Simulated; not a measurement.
# Conductance against length: trans-(CH=CH)1 chain with isocyanide ends, between Au (111) faces with adatoms, and longer members, part 5 of 6

Wanted: G and thermopower along the series, and a fit against length.

DFT PBE, plane waves, PAW; relaxation of a junction, electrodes held but for their tips (the session's first sound run).

So far, conductance of the junction (G₀): step 3 (the open system, 82 atoms, molecule oligoene 1, isocyanide …) 0.107; step 6 (86 atoms, molecule oligoene 2, isocyanide ends, units 2) 0.0985; step 9 (90 atoms, molecule oligoene 3, isocyanide ends, units 3) 0.100.

### Step 11. Relaxing the junction, 94 atoms, molecule oligoene 4, isocyanide ends, units 4

This step: DFT PBE, plane waves, PAW; relaxation of a junction, electrodes held but for their tips.

System of this step: trans-(CH=CH)4 chain with isocyanide ends, between Au (111) faces with adatoms. The cell holds 94 atoms: 74 Au, 10 C, 2 N and 8 H. Its edges and angles: a = 8.825 Å, b = 8.825 Å, c = 38.361 Å, α = 90.0°, β = 90.0°, γ = 60.0°. Electrodes: Au (111) 3x3 face with an adatom; the apex atoms were set 17.081 Å apart; the free molecule is [C-]#[N+]/C=C/C=C/C=C/C=C/[N+]#[C-]. Regions: lower lead, 37 atoms (37 Au); bridge, 20 atoms (10 C, 2 N and 8 H); upper lead, 37 atoms (37 Au). The structure is stacked along c, and the current runs across the ab planes.

The bridge and the electrodes' tips relax, while 72 atoms stay at the lead's spacing, so that the ends still repeat as a lead.

input.yaml

```yaml
crystal:
  lattice:
    - [8.8246926292, 0.0, 0.0]
    - [4.4123463146, 7.6424079975, 0.0]
    - [0.0, 0.0, 38.3606252493]
  atoms:
    - { symbol: Au, position: [0.722222222, 0.722222222, 0.0] }
    - { symbol: Au, position: [0.722222222, 0.055555556, 0.0] }
    - { symbol: Au, position: [0.722222222, 0.388888889, 0.0] }
    - { symbol: Au, position: [0.055555556, 0.722222222, 0.0] }
    - { symbol: Au, position: [0.055555556, 0.055555556, 0.0] }
    - { symbol: Au, position: [0.055555556, 0.388888889, 0.0] }
    - { symbol: Au, position: [0.388888889, 0.722222222, 0.0] }
    - { symbol: Au, position: [0.388888889, 0.055555556, 0.0] }
    - { symbol: Au, position: [0.388888889, 0.388888889, 0.0] }
    - { symbol: Au, position: [0.833333333, 0.833333333, 0.062610479] }
    - { symbol: Au, position: [0.833333333, 0.166666667, 0.062610479] }
    - { symbol: Au, position: [0.833333333, 0.5, 0.062610479] }
    - { symbol: Au, position: [0.166666667, 0.833333333, 0.062610479] }
    - { symbol: Au, position: [0.166666667, 0.166666667, 0.062610479] }
    - { symbol: Au, position: [0.166666667, 0.5, 0.062610479] }
    - { symbol: Au, position: [0.5, 0.833333333, 0.062610479] }
    - { symbol: Au, position: [0.5, 0.166666667, 0.062610479] }
    - { symbol: Au, position: [0.5, 0.5, 0.062610479] }
    - { symbol: Au, position: [0.944444444, 0.944444444, 0.125220958] }
    - { symbol: Au, position: [0.944444444, 0.277777778, 0.125220958] }
    - { symbol: Au, position: [0.944444444, 0.611111111, 0.125220958] }
    - { symbol: Au, position: [0.277777778, 0.944444444, 0.125220958] }
    - { symbol: Au, position: [0.277777778, 0.277777778, 0.125220958] }
    - { symbol: Au, position: [0.277777778, 0.611111111, 0.125220958] }
    - { symbol: Au, position: [0.611111111, 0.944444444, 0.125220958] }
    - { symbol: Au, position: [0.611111111, 0.277777778, 0.125220958] }
    - { symbol: Au, position: [0.611111111, 0.611111111, 0.125220958] }
    - { symbol: Au, position: [0.055555556, 0.055555556, 0.187831437] }
    - { symbol: Au, position: [0.055555556, 0.388888889, 0.187831437] }
    - { symbol: Au, position: [0.055555556, 0.722222222, 0.187831437] }
[... 7 lines left out ...]
    - { symbol: C, position: [0.435041131, 0.500000279, 0.296965589] }
    - { symbol: "N", position: [0.397682114, 0.500000439, 0.326242781] }
    - { symbol: C, position: [0.349593144, 0.500000629, 0.362875914] }
    - { symbol: C, position: [0.453231662, 0.500000487, 0.388399454] }
    - { symbol: C, position: [0.414448144, 0.5000006, 0.425019853] }
    - { symbol: C, position: [0.519246233, 0.500000537, 0.450361585] }
    - { symbol: C, position: [0.480753224, 0.500000536, 0.487027933] }
    - { symbol: C, position: [0.585551247, 0.500000598, 0.512369666] }
    - { symbol: C, position: [0.546767835, 0.500000483, 0.548990064] }
    - { symbol: C, position: [0.650406203, 0.500000629, 0.574513605] }
    - { symbol: "N", position: [0.602317419, 0.50000044, 0.611146738] }
    - { symbol: C, position: [0.564958572, 0.500000279, 0.640423931] }
    - { symbol: H, position: [0.228898903, 0.500000878, 0.36816257] }
    - { symbol: H, position: [0.572891038, 0.500000239, 0.381501516] }
    - { symbol: H, position: [0.294555744, 0.500000715, 0.431709261] }
    - { symbol: H, position: [0.639196207, 0.500000441, 0.443727366] }
    - { symbol: H, position: [0.360803345, 0.500000441, 0.493662151] }
    - { symbol: H, position: [0.705443533, 0.500000712, 0.505680259] }
    - { symbol: H, position: [0.427108707, 0.500000234, 0.555888] }
    - { symbol: H, position: [0.771100197, 0.50000088, 0.56922695] }
[... 29 lines left out ...]
    - { symbol: Au, position: [0.611111111, 0.944444444, 0.937389521] }
    - { symbol: Au, position: [0.611111111, 0.277777778, 0.937389521] }
    - { symbol: Au, position: [0.944444444, 0.611111111, 0.937389521] }
    - { symbol: Au, position: [0.944444444, 0.944444444, 0.937389521] }
    - { symbol: Au, position: [0.944444444, 0.277777778, 0.937389521] }
    - { symbol: Au, position: [0.277777778, 0.611111111, 0.937389521] }
    - { symbol: Au, position: [0.277777778, 0.944444444, 0.937389521] }
    - { symbol: Au, position: [0.277777778, 0.277777778, 0.937389521] }
kpoints:
  mp_grid: { grid: [2, 2, 1] }
scf:
  occupations: { method: fermi_dirac, width: 0.1 }
hamiltonian:
  xc: pbe
relax:
  constraints:
    - { sites: [0, 1, 2, 3, 4, 5, 6, 7, 8, 9, 10, 11, 12, 13, 14, 15, 16, 17, 18, 19, 20, 21, 22, 23, 24, 25, 26, 27, 28, 29, 30, 31, 32, 33, 34, 35, 58, 59, 60, 61, 62, 63, 64, 65, 66, 67, 68, 69, 70, 71, 72, 73, 74, 75, 76, 77, 78, 79, 80, 81, 82, 83, 84, 85, 86, 87, 88, 89, 90, 91, 92, 93] }
  f_tol: 0.05
  max_steps: 35
```

Command:

```sh
$ dft run input.yaml --threads 16 --pin off --max-ram 61440MiB --backend cuda --events-out ev --progress --plain --runs-dir out --max-vram 78GiB
```

Numbers of over 12 decimals in the logs are rounded to 6 here.

Output:

```text
[...]
SCF 1 converged in 9 iterations: F = -976442.443587 eV  dr2 = 1.67e-5
[...]
SCF 2 converged in 7 iterations: F = -976442.898735 eV  dr2 = 2.46e-5
[...]
SCF 3 converged in 7 iterations: F = -976443.050558 eV  dr2 = 1.57e-5
[...]
SCF 4 converged in 6 iterations: F = -976443.086595 eV  dr2 = 6.24e-6
[...]
SCF 5 converged in 5 iterations: F = -976443.093879 eV  dr2 = 2.69e-6
[...]
- { symbol: Au, position: [0.498598, 0.497054, 0.691937] }
    - { symbol: Au, position: [0.277778, 0.277778, 0.749558] }
    - { symbol: Au, position: [0.277777778, 0.611111, 0.749558] }
    - { symbol: Au, position: [0.277777778, 0.944444444, 0.749558] }
    - { symbol: Au, position: [0.611111, 0.277778, 0.749558] }
[...]
- { symbol: Au, position: [0.944444444, 0.277778, 0.937390] }
    - { symbol: Au, position: [0.277777778, 0.611111, 0.937390] }
    - { symbol: Au, position: [0.277777778, 0.944444444, 0.937390] }
    - { symbol: Au, position: [0.277778, 0.277778, 0.937390] }
[key lines of the parts left out:]
SCF converged after 4 iterations
```

Elapsed: 17 s, on 1 × NVIDIA GB200 with 16 threads of Arm Neoverse V2, shared host; peak memory 2 GiB; 53 s of CPU time.

Step by step:

```
step  energy less that of the first step (eV)  largest force component (eV/Å)
   1                                   0.0000                          3.3037
   2                                  -0.4551                          1.8803
   3                                  -0.6070                          0.5250
   4                                  -0.6430                          0.4670
   5                                  -0.6503                          0.1701
   6                                  -0.6527                          0.1401
   7                                  -0.6543                          0.0484
   8                                  -0.6543                          0.0477
```

The atoms that moved most (Å):

```
atom      dx      dy      dz  length
 H50   0.323  -0.038  -0.241   0.404
 H57  -0.323   0.038   0.241   0.404
 C40   0.344  -0.015  -0.140   0.371
 C47  -0.344   0.015   0.140   0.371
 N39   0.369  -0.005  -0.015   0.369
 N48  -0.369   0.005   0.015   0.369
 C38   0.313   0.002  -0.042   0.316
 C49  -0.313  -0.002   0.042   0.316
```

The largest force component on a free atom ends at 0.048 eV/Å, under the limit of 0.05. The apex atoms end 17.13 Å apart, and their nearest bridge atoms lie at 1.96 Å (Au–C) and 1.96 Å (Au–C).

### Step 12. Transmission, 94 atoms, molecule oligoene 4, isocyanide ends, units 4

This step: DFT PBE, plane waves, PAW; transmission of a junction between electrodes.

The transmission is computed for this geometry in the same way.

input.yaml

```yaml
crystal:
  lattice:
    - [8.8246926292, 0.0, 0.0]
    - [4.4123463146, 7.6424079975, 0.0]
    - [0.0, 0.0, 38.3606252493]
  atoms:
    - { symbol: Au, position: [0.722222222, 0.722222222, -3.0e-10] }
    - { symbol: Au, position: [0.722222222, 0.055555556, -3.0e-10] }
    - { symbol: Au, position: [0.722222222, 0.388888889, -3.0e-10] }
    - { symbol: Au, position: [0.055555556, 0.722222222, -3.0e-10] }
    - { symbol: Au, position: [0.055555556, 0.055555556, -3.0e-10] }
    - { symbol: Au, position: [0.055555556, 0.388888889, -3.0e-10] }
    - { symbol: Au, position: [0.388888889, 0.722222222, -3.0e-10] }
    - { symbol: Au, position: [0.388888889, 0.055555556, -3.0e-10] }
    - { symbol: Au, position: [0.388888889, 0.388888889, -3.0e-10] }
    - { symbol: Au, position: [0.833333333, 0.833333333, 0.0626104787] }
    - { symbol: Au, position: [0.833333333, 0.166666667, 0.0626104787] }
    - { symbol: Au, position: [0.833333333, 0.5, 0.0626104787] }
    - { symbol: Au, position: [0.166666667, 0.833333333, 0.0626104787] }
    - { symbol: Au, position: [0.166666667, 0.166666667, 0.0626104787] }
    - { symbol: Au, position: [0.166666667, 0.5, 0.0626104787] }
    - { symbol: Au, position: [0.5, 0.833333333, 0.0626104787] }
    - { symbol: Au, position: [0.5, 0.166666667, 0.0626104787] }
    - { symbol: Au, position: [0.5, 0.5, 0.0626104787] }
    - { symbol: Au, position: [0.944444444, 0.944444444, 0.1252209577] }
    - { symbol: Au, position: [0.944444444, 0.277777778, 0.1252209577] }
    - { symbol: Au, position: [0.944444444, 0.611111111, 0.1252209577] }
    - { symbol: Au, position: [0.277777778, 0.944444444, 0.1252209577] }
    - { symbol: Au, position: [0.277777778, 0.277777778, 0.1252209577] }
    - { symbol: Au, position: [0.277777778, 0.611111111, 0.1252209577] }
    - { symbol: Au, position: [0.611111111, 0.944444444, 0.1252209577] }
    - { symbol: Au, position: [0.611111111, 0.277777778, 0.1252209577] }
    - { symbol: Au, position: [0.611111111, 0.611111111, 0.1252209577] }
    - { symbol: Au, position: [0.055555556, 0.055555556, 0.1878314367] }
    - { symbol: Au, position: [0.055555556, 0.388888889, 0.1878314367] }
    - { symbol: Au, position: [0.055555556, 0.722222222, 0.1878314367] }
[... 7 lines left out ...]
    - { symbol: C, position: [0.4703456631, 0.500286817, 0.2958800153] }
    - { symbol: "N", position: [0.4397891558, 0.4993488263, 0.3258532139] }
    - { symbol: C, position: [0.3895138735, 0.4980429783, 0.359234786] }
    - { symbol: C, position: [0.4831300863, 0.5002324001, 0.3875321845] }
    - { symbol: C, position: [0.4320081192, 0.4989486158, 0.4224850397] }
    - { symbol: C, position: [0.5250737811, 0.5006634916, 0.4512032354] }
    - { symbol: C, position: [0.4749262189, 0.4993365084, 0.4861862851] }
    - { symbol: C, position: [0.5679918808, 0.5010513842, 0.5149044807] }
    - { symbol: C, position: [0.5168699137, 0.4997675999, 0.549857336] }
    - { symbol: C, position: [0.6104861265, 0.5019570217, 0.5781547345] }
    - { symbol: "N", position: [0.5602108442, 0.5006511737, 0.6115363066] }
    - { symbol: C, position: [0.5296543369, 0.499713183, 0.6415095052] }
    - { symbol: H, position: [0.2679133281, 0.4950791887, 0.3618824429] }
    - { symbol: H, position: [0.6037883317, 0.5030411902, 0.3826122947] }
    - { symbol: H, position: [0.3105974508, 0.4963577161, 0.4267331084] }
    - { symbol: H, position: [0.6464350104, 0.5031656875, 0.4467991154] }
    - { symbol: H, position: [0.3535649896, 0.4968343125, 0.490590405] }
    - { symbol: H, position: [0.6894025492, 0.5036422839, 0.5106564121] }
    - { symbol: H, position: [0.3962116683, 0.4969588098, 0.5547772258] }
    - { symbol: H, position: [0.7320866719, 0.5049208113, 0.5755070776] }
[... 29 lines left out ...]
    - { symbol: Au, position: [0.611111111, 0.944444444, 0.9373895207] }
    - { symbol: Au, position: [0.611111111, 0.277777778, 0.9373895207] }
    - { symbol: Au, position: [0.944444444, 0.611111111, 0.9373895207] }
    - { symbol: Au, position: [0.944444444, 0.944444444, 0.9373895207] }
    - { symbol: Au, position: [0.944444444, 0.277777778, 0.9373895207] }
    - { symbol: Au, position: [0.277777778, 0.611111111, 0.9373895207] }
    - { symbol: Au, position: [0.277777778, 0.944444444, 0.9373895207] }
    - { symbol: Au, position: [0.277777778, 0.277777778, 0.9373895207] }
kpoints:
  mp_grid: { grid: [4, 4, 1] }
scf:
  occupations: { method: fermi_dirac, width: 0.1 }
hamiltonian:
  xc: pbe
output:
  transmission: { leads: [[85, 0]], e_range: [-0.7, 0.7], de: 0.035, kmesh: [4, 4] }
  dos: { projected: true, e_range: [-5, 4] }
  write_potential: true
  write_density: true
  volumetric_format: npy
```

Output:

```text
[...]
Crystal: 94 atoms, lattice volume = 2587.114 Å³
Basis set: ecut = 420 eV, 50547 PW (Γ)
Bands: 879, of which v1, the nominal top of the filled ones, is band 732 counted from 1 (731 counted from 0)
Symmetry: 2 space group operations
[...]
k-points: 10 of 16
[...]
transmission: 570 of 570 steps passed
[...]
SCF converged after 11 iterations
[...]
--- Transmission ---
  basis      : 595 plane waves across, 57 finite elements along
  points     : 10, standing for a mesh of 4 x 4
  on the GPU : 10 of these points
[...]
filled         : 0.1 meV under the level at which it is neutral
    channels       : 7.687500e0 a spin
[...]
junction   : crystal 0 to crystal 0, -0.50 to 35.46 Å
    transmission   : 6.661019e-2 a spin
[...]
resistance     : 1.0364e-1 Ω µm² beyond half of each lead's own
```

Elapsed: 3.4 min, on 1 × NVIDIA GB200 with 16 threads; peak memory 20 GiB; 23 min of CPU time.

The conductance is 0.0831 G₀; the transmission at the nearest energy alone would give 0.0666 G₀, so T(E) varies within the thermal window. The conductance is 0.83 times that of the last run that gave one. The lead's Hamiltonian steps by 21.1 meV, which the program lets pass, though it counts in the error estimate. The largest term of the program's error estimate is 54 %, from the steps of its leads' Hamiltonians or their offsets.

### Step 13. The series together

Times are for 1 × NVIDIA GB200 with 16 threads of Arm Neoverse V2, shared host. The series side by side:

```
no.                     molecule  units  transmission at the Fermi level (a spin, zone mean)  potential step in the lower lead (meV)  junction conductance (S/m²)  conductance of the junction (G₀)  resistance-area product beyond the leads (Ω um²)     time  memory (GiB)
  1  oligoene 1, isocyanide ends      1                                              0.09793                                    21.7                      1.23e13                            0.1067                                           0.08045  7.3 min            18
  2  oligoene 2, isocyanide ends      2                                              0.08724                                    21.6                      1.13e13                           0.09852                                           0.08722  3.2 min            19
  3  oligoene 3, isocyanide ends      3                                              0.08384                                    21.5                      1.15e13                            0.1000                                           0.08588  7.2 min            20
  4  oligoene 4, isocyanide ends      4                                              0.06661                                    21.1                      9.54e12                           0.08308                                            0.1036  3.4 min            20
```

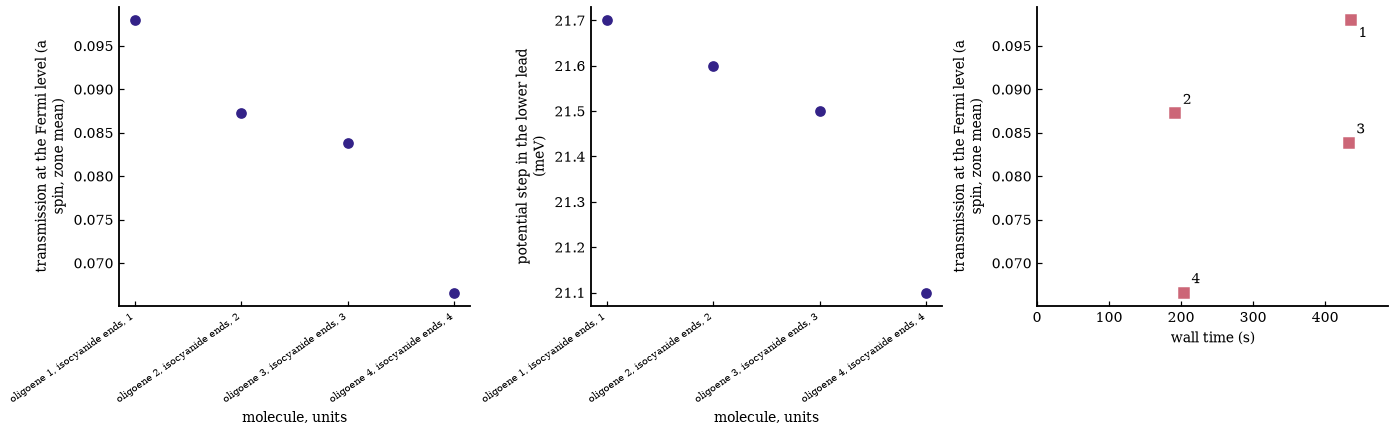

The series as plots; the last panel sets the first result against cost, with the runs numbered as in the table.

(Continued in part 6 of 6.)

[Logs are printed without paths, hosts, clocks, repeated set-up lines and the standing remarks that a program may print on its own settings, such as how far it seeks lower states.]

[Hosts, paths, dates, database ids (printed as entryN), source tags and the programs' standing remarks are cut or masked in the printed files.]
